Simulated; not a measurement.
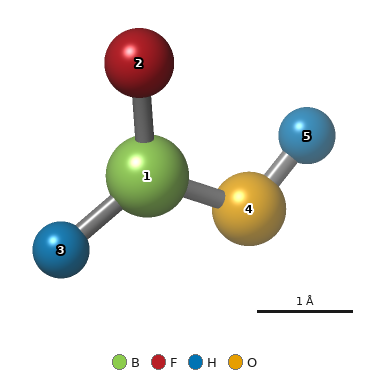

*The structure as given in the input (ball-and-stick view, seen at a tilt; atoms are numbered from 1 in the order of the input).*

Bond lengths as drawn: B–F 1.31 Å, B–H 1.20 Å, B–O 1.31 Å and H–O 0.98 Å.

# Molecular dynamics of BH₂OF (part 1 of 5)

The run: molecular dynamics of BH₂OF. Method and program: RKS B3LYP-D4/6-31G*.

It belongs to a series of runs on one base structure; here: dynamics from the last frame of an earlier run. Figures and captions count atoms from 1; the log counts them from 0 in places.

**The input**
```yaml
crystal:
  periodic: [false, false, false]
  atoms:
    - { symbol: B, position_ang: [0.002713, -0.068631, -0.053427] }
    - { symbol: F, position_ang: [-0.081169, -0.140783, 1.251085] }
    - { symbol: H, position_ang: [1.044624, 0.172145, -0.595853] }
    - { symbol: O, position_ang: [-1.048858, -0.310925, -0.80423] }
    - { symbol: H, position_ang: [-1.795479, -0.587288, -0.224965] }
basis:
  gaussian: { orbitals: "6-31G*" }
hamiltonian:
  xc: b3lyp
  dispersion: d4
md:
  timestep: 0.25
  n_steps: 150
  ensemble: nvt_langevin
  temperature: 1000.0
  initial_velocities: maxwell_boltzmann
  seed: 236560
  friction: 0.05
```

Command:
```bash
dft run input.yaml --threads 1 --pin off --max-ram 2048MiB --backend cpu --events-out ev --progress --plain --runs-dir out
```

**Log**
```
Engine: dft, aarch64-unknown-linux-gnu
Functional definition: B3LYP
  parameter a0 = 0.2
  parameter ax = 0.72
  parameter ac = 0.81
  exchange = (1 - a0 - ax)*slater_x + ax*b88_x + a0*exact_x
  correlation = (1 - ac)*vwn_rpa_c + ac*lyp_c
502 factors; integrals over basis functions are off by at most 4.3e-4 eV
mean field evaluation 1: about -5471.6951 eV, gradient 4.8e1 eV
mean field evaluation 2: about -5466.6261 eV, gradient 7.3e1 eV
mean field evaluation 4: about -5475.4225 eV, gradient 2.8e0 eV
mean field evaluation 8: about -5475.4332 eV, gradient 5.1e-3 eV
mean field -5475.43324814 eV, -201.2184604871 hartree, gradient 2.3e-5 eV, S^2 0.000000; 0 other end points of the search recorded, 0 dependent functions left out
the calculation of the forces begins
reference -5475.43339417 eV, -201.2184658537 hartree; 12, 12 occupied and 37, 37 virtual orbitals, 502 factors
md step     0: t =     0.00 fs  T =   800.0 K  F+E_penalty+E_count = -5475.49983637 eV  E_kin = 0.517040 eV  (21 SCF iters)
these checks for a lower state are left out or cut short: starts, cluster_reference, orbital_swaps, neighbouring_geometries, increment
502 factors; integrals over basis functions are off by at most 4.2e-4 eV
mean field evaluation 16: about -5475.4338 eV, gradient 4.0e-2 eV
mean field -5475.43375624 eV, -201.2184791595 hartree, gradient 7.0e-5 eV, S^2 0.000000; 0 other end points of the search recorded, 0 dependent functions left out
the calculation of the forces begins
reference -5475.43390209 eV, -201.2184845196 hartree; 12, 12 occupied and 37, 37 virtual orbitals, 502 factors
md step     1: t =     0.25 fs  T =   815.7 K  F+E_penalty+E_count = -5475.50031622 eV  E_kin = 0.527216 eV  (24 SCF iters)
[... from here on the SCF iterations and repeated set-up lines of each step are left out, up to the last step ...]
md step     2: t =     0.50 fs  T =   845.5 K  F+E_penalty+E_count = -5475.49853285 eV  E_kin = 0.546415 eV  (24 SCF iters)
md step     3: t =     0.75 fs  T =   815.1 K  F+E_penalty+E_count = -5475.49438093 eV  E_kin = 0.526786 eV  (23 SCF iters)
md step     4: t =     1.00 fs  T =   786.0 K  F+E_penalty+E_count = -5475.48886923 eV  E_kin = 0.508009 eV  (24 SCF iters)
md step     5: t =     1.25 fs  T =   861.2 K  F+E_penalty+E_count = -5475.48135876 eV  E_kin = 0.556566 eV  (24 SCF iters)
md step     6: t =     1.50 fs  T =   882.3 K  F+E_penalty+E_count = -5475.47075206 eV  E_kin = 0.570237 eV  (24 SCF iters)
md step     7: t =     1.75 fs  T =   848.6 K  F+E_penalty+E_count = -5475.45681663 eV  E_kin = 0.548451 eV  (24 SCF iters)
md step     8: t =     2.00 fs  T =   792.7 K  F+E_penalty+E_count = -5475.43910198 eV  E_kin = 0.512296 eV  (24 SCF iters)
md step     9: t =     2.25 fs  T =   906.6 K  F+E_penalty+E_count = -5475.41799467 eV  E_kin = 0.585914 eV  (24 SCF iters)
md step    10: t =     2.50 fs  T =  1055.4 K  F+E_penalty+E_count = -5475.39415576 eV  E_kin = 0.682101 eV  (24 SCF iters)
md step    11: t =     2.75 fs  T =  1045.2 K  F+E_penalty+E_count = -5475.36611415 eV  E_kin = 0.675537 eV  (24 SCF iters)
md step    12: t =     3.00 fs  T =  1008.7 K  F+E_penalty+E_count = -5475.33597104 eV  E_kin = 0.651928 eV  (24 SCF iters)
md step    13: t =     3.25 fs  T =  1001.5 K  F+E_penalty+E_count = -5475.30449800 eV  E_kin = 0.647259 eV  (24 SCF iters)
md step    14: t =     3.50 fs  T =   912.6 K  F+E_penalty+E_count = -5475.27039539 eV  E_kin = 0.589799 eV  (24 SCF iters)
md step    15: t =     3.75 fs  T =   884.8 K  F+E_penalty+E_count = -5475.23554101 eV  E_kin = 0.571826 eV  (24 SCF iters)
md step    16: t =     4.00 fs  T =   903.1 K  F+E_penalty+E_count = -5475.20039460 eV  E_kin = 0.583686 eV  (25 SCF iters)
md step    17: t =     4.25 fs  T =   732.7 K  F+E_penalty+E_count = -5475.16743648 eV  E_kin = 0.473556 eV  (23 SCF iters)
md step    18: t =     4.50 fs  T =   697.7 K  F+E_penalty+E_count = -5475.13902352 eV  E_kin = 0.450917 eV  (24 SCF iters)
md step    19: t =     4.75 fs  T =   679.4 K  F+E_penalty+E_count = -5475.11490606 eV  E_kin = 0.439077 eV  (24 SCF iters)
md step    20: t =     5.00 fs  T =   639.1 K  F+E_penalty+E_count = -5475.09344955 eV  E_kin = 0.413035 eV  (24 SCF iters)
md step    21: t =     5.25 fs  T =   658.1 K  F+E_penalty+E_count = -5475.07620863 eV  E_kin = 0.425348 eV  (24 SCF iters)
md step    22: t =     5.50 fs  T =   717.4 K  F+E_penalty+E_count = -5475.06207852 eV  E_kin = 0.463649 eV  (24 SCF iters)
md step    23: t =     5.75 fs  T =   664.6 K  F+E_penalty+E_count = -5475.04661521 eV  E_kin = 0.429545 eV  (24 SCF iters)
md step    24: t =     6.00 fs  T =   688.7 K  F+E_penalty+E_count = -5475.03152506 eV  E_kin = 0.445084 eV  (24 SCF iters)
md step    25: t =     6.25 fs  T =   720.0 K  F+E_penalty+E_count = -5475.01933002 eV  E_kin = 0.465335 eV  (24 SCF iters)
md step    26: t =     6.50 fs  T =   718.5 K  F+E_penalty+E_count = -5475.01068069 eV  E_kin = 0.464361 eV  (25 SCF iters)
md step    27: t =     6.75 fs  T =   703.1 K  F+E_penalty+E_count = -5475.00730932 eV  E_kin = 0.454417 eV  (24 SCF iters)
md step    28: t =     7.00 fs  T =   709.5 K  F+E_penalty+E_count = -5475.01058888 eV  E_kin = 0.458545 eV  (24 SCF iters)
md step    29: t =     7.25 fs  T =   589.3 K  F+E_penalty+E_count = -5475.01970963 eV  E_kin = 0.380835 eV  (24 SCF iters)
md step    30: t =     7.50 fs  T =   579.2 K  F+E_penalty+E_count = -5475.03499274 eV  E_kin = 0.374322 eV  (24 SCF iters)
md step    31: t =     7.75 fs  T =   670.7 K  F+E_penalty+E_count = -5475.05579153 eV  E_kin = 0.433475 eV  (24 SCF iters)
md step    32: t =     8.00 fs  T =   613.8 K  F+E_penalty+E_count = -5475.08113777 eV  E_kin = 0.396677 eV  (24 SCF iters)
md step    33: t =     8.25 fs  T =   611.1 K  F+E_penalty+E_count = -5475.10966145 eV  E_kin = 0.394943 eV  (24 SCF iters)
md step    34: t =     8.50 fs  T =   656.4 K  F+E_penalty+E_count = -5475.13897509 eV  E_kin = 0.424244 eV  (24 SCF iters)
md step    35: t =     8.75 fs  T =   657.2 K  F+E_penalty+E_count = -5475.16705883 eV  E_kin = 0.424780 eV  (24 SCF iters)
md step    36: t =     9.00 fs  T =   661.5 K  F+E_penalty+E_count = -5475.19273007 eV  E_kin = 0.427518 eV  (24 SCF iters)
md step    37: t =     9.25 fs  T =   628.7 K  F+E_penalty+E_count = -5475.21757578 eV  E_kin = 0.406311 eV  (22 SCF iters)
md step    38: t =     9.50 fs  T =   638.8 K  F+E_penalty+E_count = -5475.24072406 eV  E_kin = 0.412831 eV  (25 SCF iters)
md step    39: t =     9.75 fs  T =   618.8 K  F+E_penalty+E_count = -5475.25993049 eV  E_kin = 0.399900 eV  (24 SCF iters)
md step    40: t =    10.00 fs  T =   654.3 K  F+E_penalty+E_count = -5475.27724304 eV  E_kin = 0.422886 eV  (24 SCF iters)
md step    41: t =    10.25 fs  T =   824.7 K  F+E_penalty+E_count = -5475.29259723 eV  E_kin = 0.532979 eV  (24 SCF iters)
md step    42: t =    10.50 fs  T =   876.6 K  F+E_penalty+E_count = -5475.30421797 eV  E_kin = 0.566545 eV  (24 SCF iters)
md step    43: t =    10.75 fs  T =   789.1 K  F+E_penalty+E_count = -5475.31115047 eV  E_kin = 0.510021 eV  (24 SCF iters)
md step    44: t =    11.00 fs  T =   821.6 K  F+E_penalty+E_count = -5475.31523534 eV  E_kin = 0.530985 eV  (25 SCF iters)
md step    45: t =    11.25 fs  T =   901.9 K  F+E_penalty+E_count = -5475.31801221 eV  E_kin = 0.582881 eV  (24 SCF iters)
md step    46: t =    11.50 fs  T =   847.6 K  F+E_penalty+E_count = -5475.31884269 eV  E_kin = 0.547783 eV  (24 SCF iters)
md step    47: t =    11.75 fs  T =   835.2 K  F+E_penalty+E_count = -5475.32001187 eV  E_kin = 0.539820 eV  (24 SCF iters)
md step    48: t =    12.00 fs  T =   976.8 K  F+E_penalty+E_count = -5475.31999091 eV  E_kin = 0.631324 eV  (24 SCF iters)
md step    49: t =    12.25 fs  T =  1127.0 K  F+E_penalty+E_count = -5475.31724189 eV  E_kin = 0.728382 eV  (23 SCF iters)
md step    50: t =    12.50 fs  T =  1254.1 K  F+E_penalty+E_count = -5475.31180074 eV  E_kin = 0.810521 eV  (23 SCF iters)
md step    51: t =    12.75 fs  T =  1332.7 K  F+E_penalty+E_count = -5475.30327811 eV  E_kin = 0.861311 eV  (23 SCF iters)
md step    52: t =    13.00 fs  T =  1111.4 K  F+E_penalty+E_count = -5475.29527830 eV  E_kin = 0.718298 eV  (24 SCF iters)
md step    53: t =    13.25 fs  T =  1156.1 K  F+E_penalty+E_count = -5475.29115711 eV  E_kin = 0.747199 eV  (23 SCF iters)
md step    54: t =    13.50 fs  T =  1170.7 K  F+E_penalty+E_count = -5475.28824098 eV  E_kin = 0.756647 eV  (23 SCF iters)
md step    55: t =    13.75 fs  T =  1257.5 K  F+E_penalty+E_count = -5475.28589355 eV  E_kin = 0.812719 eV  (24 SCF iters)
md step    56: t =    14.00 fs  T =  1355.3 K  F+E_penalty+E_count = -5475.28362694 eV  E_kin = 0.875931 eV  (22 SCF iters)
md step    57: t =    14.25 fs  T =  1405.6 K  F+E_penalty+E_count = -5475.27860474 eV  E_kin = 0.908419 eV  (24 SCF iters)
md step    58: t =    14.50 fs  T =  1347.2 K  F+E_penalty+E_count = -5475.27121438 eV  E_kin = 0.870691 eV  (24 SCF iters, 3 dispersion substeps)
md step    59: t =    14.75 fs  T =  1173.0 K  F+E_penalty+E_count = -5475.26125471 eV  E_kin = 0.758130 eV  (24 SCF iters, 3 dispersion substeps)
md step    60: t =    15.00 fs  T =  1188.4 K  F+E_penalty+E_count = -5475.24960497 eV  E_kin = 0.768042 eV  (24 SCF iters, 3 dispersion substeps)
md step    61: t =    15.25 fs  T =  1166.0 K  F+E_penalty+E_count = -5475.23593184 eV  E_kin = 0.753584 eV  (23 SCF iters, 3 dispersion substeps)
md step    62: t =    15.50 fs  T =  1095.0 K  F+E_penalty+E_count = -5475.21837726 eV  E_kin = 0.707682 eV  (23 SCF iters, 3 dispersion substeps)
md step    63: t =    15.75 fs  T =  1029.4 K  F+E_penalty+E_count = -5475.19968307 eV  E_kin = 0.665276 eV  (23 SCF iters, 3 dispersion substeps)
md step    64: t =    16.00 fs  T =   947.4 K  F+E_penalty+E_count = -5475.18138074 eV  E_kin = 0.612307 eV  (22 SCF iters, 3 dispersion substeps)
md step    65: t =    16.25 fs  T =   841.3 K  F+E_penalty+E_count = -5475.16291150 eV  E_kin = 0.543744 eV  (24 SCF iters, 3 dispersion substeps)
md step    66: t =    16.50 fs  T =   845.9 K  F+E_penalty+E_count = -5475.14619976 eV  E_kin = 0.546735 eV  (24 SCF iters, 3 dispersion substeps)
md step    67: t =    16.75 fs  T =   974.0 K  F+E_penalty+E_count = -5475.12664028 eV  E_kin = 0.629493 eV  (25 SCF iters, 3 dispersion substeps)
md step    68: t =    17.00 fs  T =   875.3 K  F+E_penalty+E_count = -5475.10162447 eV  E_kin = 0.565682 eV  (24 SCF iters, 3 dispersion substeps)
md step    69: t =    17.25 fs  T =   860.2 K  F+E_penalty+E_count = -5475.07463160 eV  E_kin = 0.555962 eV  (23 SCF iters, 3 dispersion substeps)
md step    70: t =    17.50 fs  T =   889.0 K  F+E_penalty+E_count = -5475.04546061 eV  E_kin = 0.574586 eV  (25 SCF iters, 3 dispersion substeps)
md step    71: t =    17.75 fs  T =   797.1 K  F+E_penalty+E_count = -5475.01649295 eV  E_kin = 0.515174 eV  (24 SCF iters, 3 dispersion substeps)
md step    72: t =    18.00 fs  T =   714.5 K  F+E_penalty+E_count = -5474.98903822 eV  E_kin = 0.461796 eV  (25 SCF iters, 3 dispersion substeps)
md step    73: t =    18.25 fs  T =   761.9 K  F+E_penalty+E_count = -5474.96282402 eV  E_kin = 0.492428 eV  (24 SCF iters, 3 dispersion substeps)
md step    74: t =    18.50 fs  T =   691.0 K  F+E_penalty+E_count = -5474.94112401 eV  E_kin = 0.446571 eV  (24 SCF iters, 3 dispersion substeps)
md step    75: t =    18.75 fs  T =   724.8 K  F+E_penalty+E_count = -5474.92780508 eV  E_kin = 0.468443 eV  (23 SCF iters, 3 dispersion substeps)
md step    76: t =    19.00 fs  T =   764.6 K  F+E_penalty+E_count = -5474.91841194 eV  E_kin = 0.494191 eV  (24 SCF iters, 3 dispersion substeps)
md step    77: t =    19.25 fs  T =   679.1 K  F+E_penalty+E_count = -5474.91042999 eV  E_kin = 0.438912 eV  (25 SCF iters, 3 dispersion substeps)
md step    78: t =    19.50 fs  T =   741.5 K  F+E_penalty+E_count = -5474.91094862 eV  E_kin = 0.479225 eV  (25 SCF iters, 3 dispersion substeps)
md step    79: t =    19.75 fs  T =   702.6 K  F+E_penalty+E_count = -5474.92199540 eV  E_kin = 0.454088 eV  (24 SCF iters, 3 dispersion substeps)
md step    80: t =    20.00 fs  T =   856.7 K  F+E_penalty+E_count = -5474.93951130 eV  E_kin = 0.553693 eV  (25 SCF iters, 3 dispersion substeps)
md step    81: t =    20.25 fs  T =   898.7 K  F+E_penalty+E_count = -5474.95756570 eV  E_kin = 0.580857 eV  (25 SCF iters, 3 dispersion substeps)
md step    82: t =    20.50 fs  T =   849.8 K  F+E_penalty+E_count = -5474.97721717 eV  E_kin = 0.549249 eV  (25 SCF iters, 3 dispersion substeps)
md step    83: t =    20.75 fs  T =   959.0 K  F+E_penalty+E_count = -5475.00374465 eV  E_kin = 0.619805 eV  (24 SCF iters, 3 dispersion substeps)
md step    84: t =    21.00 fs  T =   896.9 K  F+E_penalty+E_count = -5475.03378568 eV  E_kin = 0.579697 eV  (25 SCF iters, 3 dispersion substeps)
md step    85: t =    21.25 fs  T =  1016.8 K  F+E_penalty+E_count = -5475.06370282 eV  E_kin = 0.657132 eV  (24 SCF iters, 3 dispersion substeps)
md step    86: t =    21.50 fs  T =  1023.3 K  F+E_penalty+E_count = -5475.09260600 eV  E_kin = 0.661328 eV  (24 SCF iters, 3 dispersion substeps)
md step    87: t =    21.75 fs  T =  1108.0 K  F+E_penalty+E_count = -5475.11947564 eV  E_kin = 0.716083 eV  (24 SCF iters, 3 dispersion substeps)
md step    88: t =    22.00 fs  T =  1067.0 K  F+E_penalty+E_count = -5475.14288239 eV  E_kin = 0.689611 eV  (24 SCF iters, 3 dispersion substeps)
md step    89: t =    22.25 fs  T =  1041.3 K  F+E_penalty+E_count = -5475.16189446 eV  E_kin = 0.672969 eV  (24 SCF iters, 3 dispersion substeps)
md step    90: t =    22.50 fs  T =  1135.1 K  F+E_penalty+E_count = -5475.17757525 eV  E_kin = 0.733585 eV  (24 SCF iters, 3 dispersion substeps)
md step    91: t =    22.75 fs  T =  1047.1 K  F+E_penalty+E_count = -5475.18921147 eV  E_kin = 0.676772 eV  (24 SCF iters, 3 dispersion substeps)
md step    92: t =    23.00 fs  T =  1163.2 K  F+E_penalty+E_count = -5475.20073445 eV  E_kin = 0.751781 eV  (24 SCF iters, 3 dispersion substeps)
md step    93: t =    23.25 fs  T =  1087.6 K  F+E_penalty+E_count = -5475.21395491 eV  E_kin = 0.702924 eV  (25 SCF iters, 3 dispersion substeps)
md step    94: t =    23.50 fs  T =  1054.5 K  F+E_penalty+E_count = -5475.22446187 eV  E_kin = 0.681511 eV  (22 SCF iters, 3 dispersion substeps)
md step    95: t =    23.75 fs  T =  1023.1 K  F+E_penalty+E_count = -5475.22876350 eV  E_kin = 0.661219 eV  (24 SCF iters, 3 dispersion substeps)
md step    96: t =    24.00 fs  T =  1016.7 K  F+E_penalty+E_count = -5475.23180077 eV  E_kin = 0.657065 eV  (24 SCF iters, 3 dispersion substeps)
md step    97: t =    24.25 fs  T =  1093.0 K  F+E_penalty+E_count = -5475.23693791 eV  E_kin = 0.706397 eV  (25 SCF iters)
md step    98: t =    24.50 fs  T =  1055.2 K  F+E_penalty+E_count = -5475.24434117 eV  E_kin = 0.681976 eV  (25 SCF iters)
md step    99: t =    24.75 fs  T =  1089.9 K  F+E_penalty+E_count = -5475.25087124 eV  E_kin = 0.704378 eV  (24 SCF iters)
md step   100: t =    25.00 fs  T =  1199.3 K  F+E_penalty+E_count = -5475.25530021 eV  E_kin = 0.775123 eV  (24 SCF iters)
md step   101: t =    25.25 fs  T =  1157.2 K  F+E_penalty+E_count = -5475.25896875 eV  E_kin = 0.747916 eV  (25 SCF iters)
md step   102: t =    25.50 fs  T =  1056.4 K  F+E_penalty+E_count = -5475.25950079 eV  E_kin = 0.682721 eV  (24 SCF iters)
md step   103: t =    25.75 fs  T =  1176.0 K  F+E_penalty+E_count = -5475.25698448 eV  E_kin = 0.760035 eV  (24 SCF iters)
md step   104: t =    26.00 fs  T =  1082.1 K  F+E_penalty+E_count = -5475.25304805 eV  E_kin = 0.699378 eV  (24 SCF iters)
md step   105: t =    26.25 fs  T =  1023.5 K  F+E_penalty+E_count = -5475.24980978 eV  E_kin = 0.661502 eV  (24 SCF iters)
md step   106: t =    26.50 fs  T =   901.8 K  F+E_penalty+E_count = -5475.24708912 eV  E_kin = 0.582836 eV  (24 SCF iters)
md step   107: t =    26.75 fs  T =   917.4 K  F+E_penalty+E_count = -5475.24353828 eV  E_kin = 0.592893 eV  (24 SCF iters)
md step   108: t =    27.00 fs  T =   927.9 K  F+E_penalty+E_count = -5475.24072520 eV  E_kin = 0.599677 eV  (24 SCF iters)
md step   109: t =    27.25 fs  T =   934.1 K  F+E_penalty+E_count = -5475.23985579 eV  E_kin = 0.603706 eV  (24 SCF iters)
md step   110: t =    27.50 fs  T =   838.3 K  F+E_penalty+E_count = -5475.23882366 eV  E_kin = 0.541811 eV  (23 SCF iters)
md step   111: t =    27.75 fs  T =   863.4 K  F+E_penalty+E_count = -5475.23363397 eV  E_kin = 0.557986 eV  (23 SCF iters)
md step   112: t =    28.00 fs  T =   898.9 K  F+E_penalty+E_count = -5475.22530958 eV  E_kin = 0.580938 eV  (25 SCF iters)
md step   113: t =    28.25 fs  T =   934.8 K  F+E_penalty+E_count = -5475.21567619 eV  E_kin = 0.604166 eV  (22 SCF iters)
md step   114: t =    28.50 fs  T =  1064.5 K  F+E_penalty+E_count = -5475.20302027 eV  E_kin = 0.687975 eV  (23 SCF iters)
md step   115: t =    28.75 fs  T =  1041.0 K  F+E_penalty+E_count = -5475.18599585 eV  E_kin = 0.672827 eV  (24 SCF iters)
md step   116: t =    29.00 fs  T =   980.6 K  F+E_penalty+E_count = -5475.16617807 eV  E_kin = 0.633772 eV  (24 SCF iters)
md step   117: t =    29.25 fs  T =   929.3 K  F+E_penalty+E_count = -5475.14552634 eV  E_kin = 0.600624 eV  (24 SCF iters)
md step   118: t =    29.50 fs  T =   877.5 K  F+E_penalty+E_count = -5475.12357028 eV  E_kin = 0.567119 eV  (24 SCF iters)
md step   119: t =    29.75 fs  T =   876.9 K  F+E_penalty+E_count = -5475.10225398 eV  E_kin = 0.566761 eV  (24 SCF iters)
md step   120: t =    30.00 fs  T =   756.3 K  F+E_penalty+E_count = -5475.08331111 eV  E_kin = 0.488803 eV  (24 SCF iters)
md step   121: t =    30.25 fs  T =   715.1 K  F+E_penalty+E_count = -5475.06846834 eV  E_kin = 0.462168 eV  (24 SCF iters)
md step   122: t =    30.50 fs  T =   735.7 K  F+E_penalty+E_count = -5475.05914056 eV  E_kin = 0.475458 eV  (23 SCF iters)
md step   123: t =    30.75 fs  T =   836.8 K  F+E_penalty+E_count = -5475.05118975 eV  E_kin = 0.540806 eV  (25 SCF iters)
md step   124: t =    31.00 fs  T =   658.1 K  F+E_penalty+E_count = -5475.04143302 eV  E_kin = 0.425298 eV  (25 SCF iters)
md step   125: t =    31.25 fs  T =   625.9 K  F+E_penalty+E_count = -5475.02987155 eV  E_kin = 0.404497 eV  (24 SCF iters)
md step   126: t =    31.50 fs  T =   580.8 K  F+E_penalty+E_count = -5475.01588142 eV  E_kin = 0.375343 eV  (25 SCF iters)
md step   127: t =    31.75 fs  T =   670.1 K  F+E_penalty+E_count = -5475.00062993 eV  E_kin = 0.433057 eV  (24 SCF iters)
md step   128: t =    32.00 fs  T =   691.2 K  F+E_penalty+E_count = -5474.98516934 eV  E_kin = 0.446740 eV  (24 SCF iters)
md step   129: t =    32.25 fs  T =   659.9 K  F+E_penalty+E_count = -5474.96811634 eV  E_kin = 0.426521 eV  (24 SCF iters)
md step   130: t =    32.50 fs  T =   646.3 K  F+E_penalty+E_count = -5474.94972294 eV  E_kin = 0.417712 eV  (24 SCF iters)
md step   131: t =    32.75 fs  T =   681.7 K  F+E_penalty+E_count = -5474.93209426 eV  E_kin = 0.440614 eV  (24 SCF iters)
md step   132: t =    33.00 fs  T =   646.0 K  F+E_penalty+E_count = -5474.91950730 eV  E_kin = 0.417530 eV  (22 SCF iters)
md step   133: t =    33.25 fs  T =   620.9 K  F+E_penalty+E_count = -5474.91420592 eV  E_kin = 0.401293 eV  (24 SCF iters)
md step   134: t =    33.50 fs  T =   687.4 K  F+E_penalty+E_count = -5474.91103243 eV  E_kin = 0.444245 eV  (24 SCF iters)
md step   135: t =    33.75 fs  T =   656.4 K  F+E_penalty+E_count = -5474.91009439 eV  E_kin = 0.424242 eV  (24 SCF iters)
md step   136: t =    34.00 fs  T =   630.8 K  F+E_penalty+E_count = -5474.91232230 eV  E_kin = 0.407713 eV  (24 SCF iters)
md step   137: t =    34.25 fs  T =   544.4 K  F+E_penalty+E_count = -5474.91961930 eV  E_kin = 0.351860 eV  (23 SCF iters)
md step   138: t =    34.50 fs  T =   505.4 K  F+E_penalty+E_count = -5474.93607434 eV  E_kin = 0.326627 eV  (20 SCF iters)
md step   139: t =    34.75 fs  T =   519.9 K  F+E_penalty+E_count = -5474.96167661 eV  E_kin = 0.336037 eV  (20 SCF iters)
md step   140: t =    35.00 fs  T =   564.4 K  F+E_penalty+E_count = -5474.99115972 eV  E_kin = 0.364766 eV  (24 SCF iters)
md step   141: t =    35.25 fs  T =   728.2 K  F+E_penalty+E_count = -5475.02397148 eV  E_kin = 0.470666 eV  (24 SCF iters)
md step   142: t =    35.50 fs  T =   810.4 K  F+E_penalty+E_count = -5475.05836813 eV  E_kin = 0.523787 eV  (25 SCF iters)
md step   143: t =    35.75 fs  T =  1075.2 K  F+E_penalty+E_count = -5475.09166069 eV  E_kin = 0.694927 eV  (24 SCF iters)
md step   144: t =    36.00 fs  T =  1046.1 K  F+E_penalty+E_count = -5475.11964294 eV  E_kin = 0.676092 eV  (24 SCF iters)
md step   145: t =    36.25 fs  T =  1027.9 K  F+E_penalty+E_count = -5475.14116005 eV  E_kin = 0.664354 eV  (24 SCF iters)
md step   146: t =    36.50 fs  T =  1064.8 K  F+E_penalty+E_count = -5475.15872142 eV  E_kin = 0.688173 eV  (24 SCF iters)
md step   147: t =    36.75 fs  T =  1010.8 K  F+E_penalty+E_count = -5475.17049865 eV  E_kin = 0.653262 eV  (24 SCF iters)
```

Timing: the B3LYP-D4/6-31G* dynamics run behind this (5 atoms in its input) took 2.2 min (wall time) on one thread of Arm Neoverse V1, with a peak memory of 0.087 GiB. The host was shared, so the time is rough. The program was a development build.
